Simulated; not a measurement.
GaH5Si···H2O

| atom | x (Å) | y (Å) | z (Å) |
| --- | --- | --- | --- |
| Ga | 0.0698 | 0.4750 | -0.4871 |
| O | -0.1193 | -0.0877 | 2.4304 |
| H | -1.0123 | -0.2002 | 2.7487 |
| H | 1.4059 | -0.2519 | -0.8707 |
| H | -1.2962 | -0.1728 | -0.9100 |
| Si | 0.1154 | 2.5646 | 0.5946 |
| H | 0.7535 | 2.4396 | 1.9306 |
| H | 0.8849 | 3.6127 | -0.1117 |
| H | -1.2326 | 3.1182 | 0.8522 |
| H | 0.1179 | 0.8399 | 2.6319 |

Not at a stationary point (largest force 1.1 eV/Å).

These are results of RKS BHLYP-D4/def2-mTZVP, not measurements.

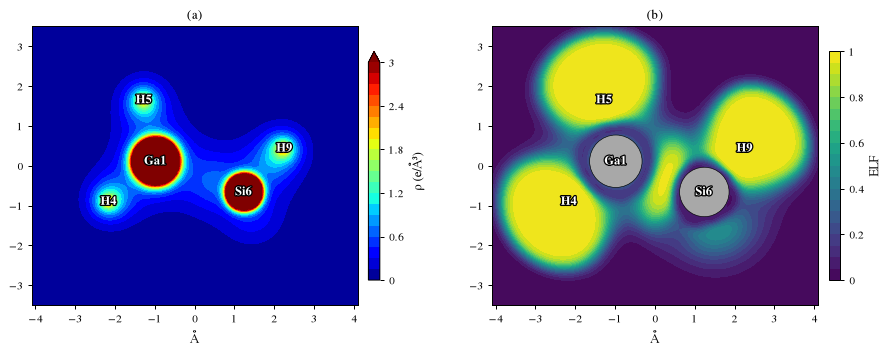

Figure 1. (a) electron density; (b) electron localisation function on the plane of atoms H4, Ga1 and Si6. Grey discs cover the atomic cores in the ELF map.

**Read the bonding off the picture.**

- The section cuts through Ga, H and Si sites.
- Ga–Si (2.35 Å): ρ is about 0.59 e/Å³ halfway; the ELF peaks at about 0.95 between the atoms; a covalent bond.
- Si–H (1.48 Å): the density is about 0.78 e/Å³ at the midpoint; the ELF climbs to about 1 towards the hydrogen, as it does in any bond to H.
- Ga–H (1.57 Å): ρ at the midpoint is about 0.96 e/Å³; the ELF climbs to about 1 towards the hydrogen.

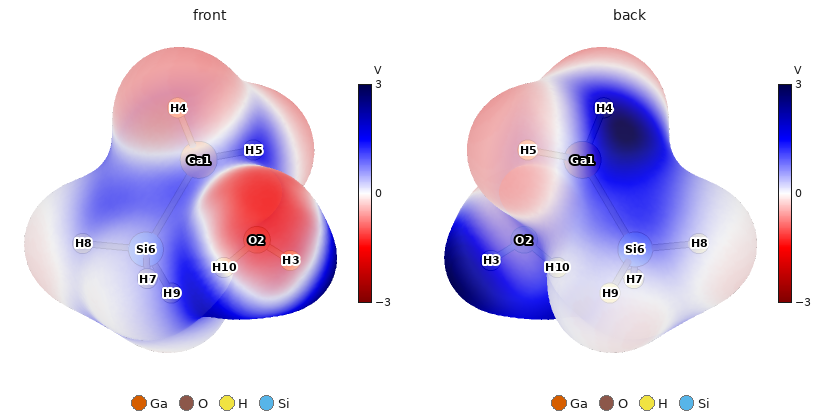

Figure 2. The molecular electrostatic potential painted on the density surface at 0.002 e/bohr³, seen from the front and from behind; the colour scale runs from red (negative) to blue (positive).

**Where is the surface potential most negative and most positive?**

The most negative region (about −1.3 V) lies over O2, the most positive (about +2.9 V) over Ga1 and H3. O2 is a likely acceptor of a hydrogen bond.

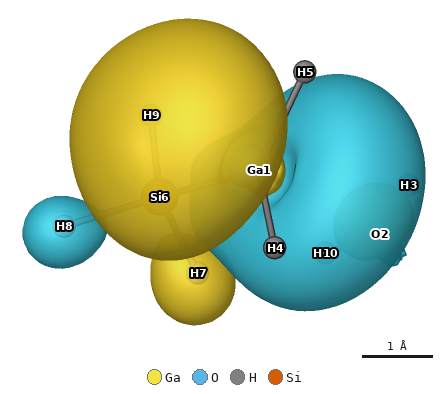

Figure 3. One frontier orbital at ±0.08 Å⁻³ᐟ² (yellow and cyan are the two phases), seen from one side.

**Which orbital is it: HOMO or LUMO?**

The LUMO, at −0.78 eV. It lies mainly on Ga1 (about 65 %) and Si6 (about 15 %).

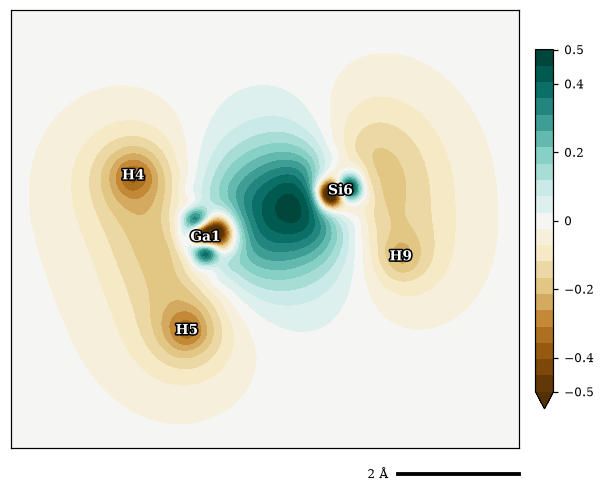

Figure 4. One frontier orbital on the plane of atoms H5, Ga1 and Si6 (values in Å⁻³ᐟ²; the overall sign is arbitrary).

**Which orbital is it: HOMO or LUMO?**

The HOMO, at −8.63 eV. It lies mainly on Si6 (about 40 %), Ga1 (about 35 %), H4 (about 10 %) and H5 (about 5 %).

Time and hardware: a run of the BHLYP-D4/def2-mTZVP relaxation behind this (10 atoms in its input) took 32 s (wall time) on 2 threads of Arm Neoverse V1, with a peak memory of 0.23 GiB. The command was `dft run input.yaml --threads 2 --pin off --max-ram 3072MiB --backend cpu --events-out ev --progress --plain --runs-dir out`. The host was shared with other jobs. The program was a development build.
